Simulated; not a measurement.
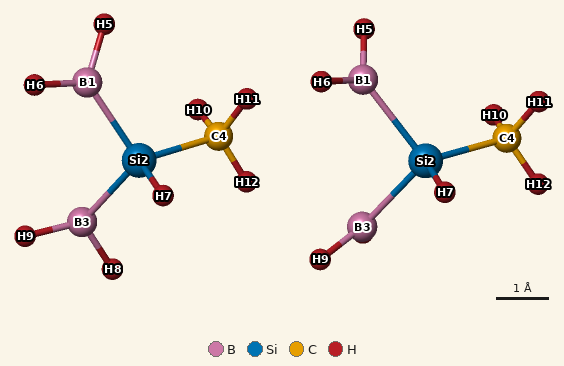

Two geometries of CH$_{8}$B$_{2}$Si, drawn at one scale. One is the start of a relaxation, the other its converged end. The picture is a ball-and-stick view, seen at a tilt.

Theory: RKS B3LYP/6-31G*. Settings: no spin polarisation; force threshold 0.02 eV/Å; at most 40 steps.

**Which geometry has the lower energy?**

The right one is the relaxed one. The run prepares the start of a later molecular dynamics calculation, from a guessed geometry. After 14 accepted moves (18 points after the start) the energy has fallen by 19.6 kcal/mol. The largest force component goes from 2.5 to 0.0044 eV/Å. The line search rejected the trial steps at points 6, 9, 13, 17 of the run, counted from 0. The atom that moves furthest after the best rigid fit is H8 (1.08 Å). Largest moves by element: H 1.08 Å, B 0.16 Å, C 0.13 Å, Si 0.10 Å. Among the contacts that change: B1–Si2 1.871 → 2.022 Å, Si2–B3 1.934 → 2.022 Å, C4–H10 1.166 → 1.096 Å, B1–H5 1.231 → 1.197 Å. Bond angles that change, for instance: H11–C4–H12 115.7° → 107.7°, Si2–B3–H8 115.1° → 122.0°, B1–Si2–B3 108.5° → 102.2°. Among other motions, groups turn about B1–Si2 by about 20°. Cost: 49 s on 1 thread of Intel(R) Xeon(R) 6975P-C (Granite Rapids) (shared host), peak memory 0.17 GiB.
